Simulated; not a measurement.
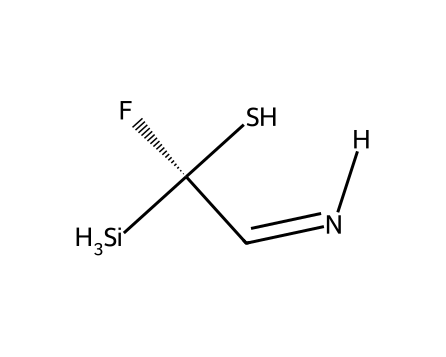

(Drawn from a calculation with the program.)

2D structure.

**Give its SMILES.**

[H]/N=C\[C@@](F)([SiH3])S

**What is the molecular formula?**

C2H6FNSSi.

**An optimisation with PBE-D4/def2-SVP gave a structure of which point group?**

C1.

Timing: the run behind this (12 atoms in its input) took 34 s of wall time on 2 threads of AMD EPYC 7R13. The host was shared, and the program was a development build.
